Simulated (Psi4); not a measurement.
Run report: CH4ClGa, single-point calculation (part 1 of 2)

System: CH4ClGa.
Method: TPSSh/def2-SVP, UKS, dispersion D3(BJ) (Psi4 1.11).

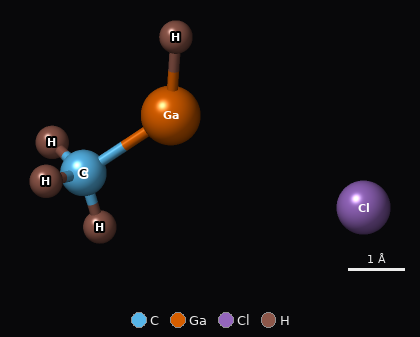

Fig. 1: The structure (ball-and-stick view, seen at a tilt). Sticks mark near contacts.

Input file (input.in):
```
memory 1600 MB

molecule molecule1 {
  0 1
  C
  Ga 1 1.952168
  Cl 2 3.8886 1 116.17628
  H 1 1.092651 2 110.2019 3 123.56133
  H 1 1.089401 4 109.25241 2 122.04009
  H 1 1.092932 5 109.07259 4 -117.16064
  H 2 1.560176 1 130.10711 5 -177.63832
  symmetry c1
}

set reference uks
set guess_mix true

set reference uhf
set stability_analysis follow
set max_attempts 5
energy("scf/def2-SVP")
set reference uks
set stability_analysis none
set guess read
set guess_mix false

e_tot = energy("tpssh-d3bj/def2-SVP")
print_variables()
```

Run as:
```bash
psi4 -n 1 input.in input.out
```

The program's output:
```
Psi4 1.11 release

   => Loading Basis Set <=

    Name: DEF2-SVP
    Role: ORBITAL
    Keyword: BASIS

         ---------------------------------------------------------
                                   SCF
                              UHF Reference
                        1 Threads,   1525 MiB Core
         ---------------------------------------------------------

  ==> Geometry <==

    Molecular point group: c1
    Full point group: C1

    Geometry (in Angstrom), charge = 0, multiplicity = 1:

       Center              X                  Y                   Z               Mass
    ------------   -----------------  -----------------  -----------------  -----------------
         C           -0.000078402819     1.007253259180    -2.206683712019    12.000000000000
         GA          -0.000078402819     1.007253259180    -0.254515712019    68.925573500000
         CL          -0.000078402819    -2.482536096173     1.460879348970    34.968852682000
         H           -0.854565984867     1.574142539819    -2.584008139300     1.007825032230
         H           -0.044123236881    -0.009754038801    -2.594692406827     1.007825032230
         H            0.905322801599     1.492822789456    -2.579472186798     1.007825032230
         H            0.002382320187     2.200538017711     0.750578602399     1.007825032230

  Running in c1 symmetry.

  Rotational constants: A =      0.40234  B =      0.03950  C =      0.03621 [cm^-1]
  Rotational constants: A =  12061.88219  B =   1184.15426  C =   1085.53941 [MHz]
  Nuclear repulsion =  180.602651730306576

  Charge       = 0
  Multiplicity = 1
  Electrons    = 58
  Nalpha       = 29
  Nbeta        = 29

  ==> Algorithm <==

  SCF Algorithm Type is DF.
  DIIS enabled.
  MOM disabled.
  Fractional occupation disabled.
  Guess Type is SAD.
  Energy threshold   = 1.00e-06
  Density threshold  = 1.00e-06
  Integral threshold = 1.00e-12

  ==> Primary Basis <==

  Basis Set: DEF2-SVP
    Blend: DEF2-SVP
    Number of shells: 38
    Number of basis functions: 84
    Number of Cartesian functions: 89
    Spherical Harmonics?: true
    Max angular momentum: 2

   => Loading Basis Set <=

    Name: (DEF2-SVP AUX)
    Role: JKFIT
    Keyword: DF_BASIS_SCF

  ==> Integral Setup <==

  DFHelper Memory: AOs need 0.029 GiB; user supplied 1.118 GiB.
  SCF_SUBTYPE=INCORE selected. In-core MEM_DF algorithm will be used.
  Using in-core AOs.

  ==> MemDFJK: Density-Fitted J/K Matrices <==

    J tasked:                   Yes
    K tasked:                   Yes
    wK tasked:                   No
    Memory [MiB]:              1144
    Algorithm:                 Core
    Schwarz Cutoff:           1E-12
    Mask sparsity (%):      10.6859
    Fitting Condition:        1E-10

   => Auxiliary Basis Set <=

  Basis Set: (DEF2-SVP AUX)
    Blend: DEF2-UNIVERSAL-JKFIT
    Number of shells: 147
    Number of basis functions: 541
    Number of Cartesian functions: 695
    Spherical Harmonics?: true
    Max angular momentum: 5

  Minimum eigenvalue in the overlap matrix is 1.4023304035E-02.
  Reciprocal condition number of the overlap matrix is 2.6455590614E-03.
    Using symmetric orthogonalization.

  ==> Pre-Iterations <==

  SCF Guess: Superposition of Atomic Densities via on-the-fly atomic UHF (no occupation information).

   -------------------------
    Irrep   Nso     Nmo
   -------------------------
     A         84      84
   -------------------------
    Total      84      84
   -------------------------

  ==> Iterations <==

                           Total Energy        Delta E     RMS |[F,P]|

   @DF-UHF iter SAD: -2417.46082060423942   -2.41746e+03   0.00000e+00
  Mixing beta HOMO/LUMO orbitals (29,30)
   @DF-UHF iter   1: -2421.19036376980421   -3.72954e+00   2.57573e-02 DIIS/ADIIS
   @DF-UHF iter   2: -2421.44050436423549   -2.50141e-01   2.47274e-02 DIIS/ADIIS
   @DF-UHF iter   3: -2422.09435438854553   -6.53850e-01   1.43506e-02 DIIS/ADIIS
   @DF-UHF iter   4: -2422.41948283445799   -3.25128e-01   9.74260e-04 DIIS/ADIIS
   @DF-UHF iter   5: -2422.43023982423483   -1.07570e-02   4.83061e-04 DIIS/ADIIS
   @DF-UHF iter   6: -2422.43213745648382   -1.89763e-03   1.80013e-04 DIIS/ADIIS
   @DF-UHF iter   7: -2422.43339908695907   -1.26163e-03   8.34427e-05 DIIS
   @DF-UHF iter   8: -2422.43357171500429   -1.72628e-04   2.57518e-05 DIIS
   @DF-UHF iter   9: -2422.43359636322793   -2.46482e-05   2.11820e-05 DIIS
   @DF-UHF iter  10: -2422.43361412738432   -1.77642e-05   2.14541e-05 DIIS
   @DF-UHF iter  11: -2422.43360572852089    8.39886e-06   2.05279e-05 DIIS
   @DF-UHF iter  12: -2422.43357886774766    2.68608e-05   1.50556e-05 DIIS
   @DF-UHF iter  13: -2422.43357844426055    4.23487e-07   6.62310e-06 DIIS
   @DF-UHF iter  14: -2422.43358026142823   -1.81717e-06   1.42797e-06 DIIS
   @DF-UHF iter  15: -2422.43358032936749   -6.79393e-08   3.44455e-07 DIIS
  Energy and wave function converged.

    Negative totally symmetric eigenvalue detected: -0.048506
    Wavefunction unstable!
    Lowest UHF->UHF stability eigenvalues:
       A -0.048506

    Rotating orbitals by 0.5 * pi / 2 radians along unstable eigenvector.
    Running SCF again with the rotated orbitals.
   @DF-UHF iter  16: -2422.17643569606207   -2.42218e+03   4.43086e-03 DIIS/ADIIS
   @DF-UHF iter  17: -2422.39667558256133   -2.20240e-01   3.14223e-03 DIIS/ADIIS
   @DF-UHF iter  18: -2422.44262619528899   -4.59506e-02   7.09889e-04 DIIS/ADIIS
   @DF-UHF iter  19: -2422.44974235237260   -7.11616e-03   3.48471e-04 DIIS/ADIIS
   @DF-UHF iter  20: -2422.45061006950755   -8.67717e-04   2.11224e-04 DIIS/ADIIS
   @DF-UHF iter  21: -2422.45106526371001   -4.55194e-04   1.00829e-04 DIIS/ADIIS
   @DF-UHF iter  22: -2422.45148635794430   -4.21094e-04   4.78210e-05 DIIS
   @DF-UHF iter  23: -2422.45162354858439   -1.37191e-04   2.61192e-05 DIIS
   @DF-UHF iter  24: -2422.45166697832110   -4.34297e-05   5.12194e-06 DIIS
   @DF-UHF iter  25: -2422.45166754218144   -5.63860e-07   1.79224e-06 DIIS
   @DF-UHF iter  26: -2422.45166759470430   -5.25229e-08   9.55179e-07 DIIS
    Wavefunction stable under totally symmetric rotations.
    Lowest totally symmetric eigenvalue: 0.013265
    Lowest UHF->UHF stability eigenvalues:
       A 0.013265

    Stability analysis over.

  ==> Post-Iterations <==

   @Spin Contamination Metric:   8.348129150E-01
   @S^2 Expected:                0.000000000E+00
   @S^2 Observed:                8.348129150E-01
   @S   Expected:                0.000000000E+00
   @S   Observed:                0.000000000E+00

    Orbital Energies [Eh]
    ---------------------

    Alpha Occupied:

       1A   -378.803967     2A   -104.786393     3A    -48.173878
       4A    -42.514779     5A    -42.513802     6A    -42.511123
       7A    -11.231067     8A    -10.546126     9A     -8.019158
      10A     -8.019157    11A     -8.004252    12A     -6.414258
      13A     -4.510950    14A     -4.508364    15A     -4.502277
      16A     -1.221949    17A     -1.219886    18A     -1.214915
      19A     -1.213452    20A     -1.212166    21A     -0.971724
      22A     -0.935110    23A     -0.580614    24A     -0.568563
      25A     -0.564759    26A     -0.441648    27A     -0.434858
      28A     -0.434308    29A     -0.276203

    Alpha Virtual:

      30A     -0.009273    31A      0.029385    32A      0.123146
      33A      0.180528    34A      0.231702    35A      0.244069
      36A      0.251841    37A      0.265702    38A      0.409463
      39A      0.428483    40A      0.469202    41A      0.478762
      42A      0.484548    43A      0.503084    44A      0.597393
      45A      0.616378    46A      0.724904    47A      0.732379
      48A      0.735762    49A      0.874488    50A      0.894180
      51A      0.915193    52A      0.920143    53A      1.010423
      54A      1.061715    55A      1.061718    56A      1.078581
      57A      1.093039    58A      1.099038    59A      1.108581
      60A      1.150747    61A      1.167636    62A      1.254728
      63A      1.501907    64A      1.525777    65A      1.794196
      66A      1.824339    67A      1.853281    68A      1.979591
      69A      2.024058    70A      2.040019    71A      2.090061
      72A      2.217675    73A      2.258209    74A      2.369768
      75A      2.388727    76A      2.428260    77A      2.431749
      78A      2.666282    79A      2.701064    80A      2.752448
      81A      2.820893    82A      3.049868    83A      3.265576
      84A      3.267727

    Beta Occupied:

       1A   -378.802602     2A   -104.796321     3A    -48.173272
       4A    -42.514920     5A    -42.512237     6A    -42.510915
       7A    -11.228423     8A    -10.556046     9A     -8.047033
      10A     -8.024283    11A     -8.024272    12A     -6.411310
      13A     -4.510150    14A     -4.503014    15A     -4.502105
      16A     -1.220189    17A     -1.218193    18A     -1.215072
      19A     -1.212572    20A     -1.209752    21A     -1.077936
      22A     -0.927841    23A     -0.567253    24A     -0.562899
      25A     -0.543311    26A     -0.519199    27A     -0.455835
      28A     -0.455639    29A     -0.420954

    Beta Virtual:

      30A      0.050036    31A      0.051588    32A      0.130656
      33A      0.200102    34A      0.242040    35A      0.246115
      36A      0.255565    37A      0.276949    38A      0.435140
      39A      0.440285    40A      0.489635    41A      0.495239
      42A      0.513472    43A      0.537292    44A      0.611230
      45A      0.629211    46A      0.703977    47A      0.735020
      48A      0.741356    49A      0.878172    50A      0.903240
      51A      0.918305    52A      0.932981    53A      0.997353
      54A      1.004116    55A      1.007058    56A      1.028520
      57A      1.053905    58A      1.053908    59A      1.082633
      60A      1.140953    61A      1.157144    62A      1.171163
      63A      1.504819    64A      1.532572    65A      1.794472
      66A      1.834092    67A      1.863836    68A      1.984701
      69A      2.025471    70A      2.042083    71A      2.098819
      72A      2.222319    73A      2.261656    74A      2.377622
      75A      2.401302    76A      2.433085    77A      2.436189
      78A      2.671755    79A      2.705226    80A      2.754806
      81A      2.826709    82A      3.052024    83A      3.267547
      84A      3.269369

    Final Occupation by Irrep:
              A
    DOCC [    29 ]
    SOCC [     0 ]
    NA   [    29 ]
    NB   [    29 ]

  @DF-UHF Final Energy: -2422.45166759470430

   => Energetics <=

    Nuclear Repulsion Energy =            180.6026517303065759
    One-Electron Energy =               -3733.0352435342165336
    Two-Electron Energy =                1129.9809242092055683
    Total Energy =                      -2422.4516675947043041

  UHF NO Occupations:
  HONO-2 :   27  A 1.9991407
  HONO-1 :   28  A 1.9978674
  HONO-0 :   29  A 1.4147698
  LUNO+0 :   30  A 0.5852302
  LUNO+1 :   31  A 0.0021326
  LUNO+2 :   32  A 0.0008593
  LUNO+3 :   33  A 0.0002385

Computation Completed

Properties will be evaluated at   0.000000,   0.000000,   0.000000 [a0]

Properties computed using the SCF density matrix

 Multipole Moments:

 ------------------------------------------------------------------------------------
     Multipole            Electronic (a.u.)      Nuclear  (a.u.)        Total (a.u.)
 ------------------------------------------------------------------------------------

 L = 1.  Multiply by 2.5417464519 to convert [e a0] to [Debye]
 Dipole X            :         -0.0097384            0.0090369           -0.0007015
 Dipole Y            :          0.1790179            0.6103934            0.7894113
 Dipole Z            :          5.5226886           -6.2412638           -0.7185752
 Magnitude           :                                                    1.0674835

 ------------------------------------------------------------------------------------

	total time  =          8 seconds =       0.13 minutes

   => Loading Basis Set <=

    Name: DEF2-SVP
    Role: ORBITAL
    Keyword: BASIS

   => TPSSH-D3(BJ): Empirical Dispersion <=

        s6 =       1.000000
        s8 =       2.238200
        a1 =       0.452900
        a2 =       4.655000

         ---------------------------------------------------------
                                   SCF
                              UKS Reference
                        1 Threads,   1525 MiB Core
         ---------------------------------------------------------

  ==> Geometry <==

    Molecular point group: c1
    Full point group: C1

    Geometry (in Angstrom), charge = 0, multiplicity = 1:
```

Time and hardware: the Psi4 run behind this (7 atoms in its input) took 48 s on one thread of AMD EPYC 7R43 (Zen 3). The host was shared with other jobs, which can slow a run.
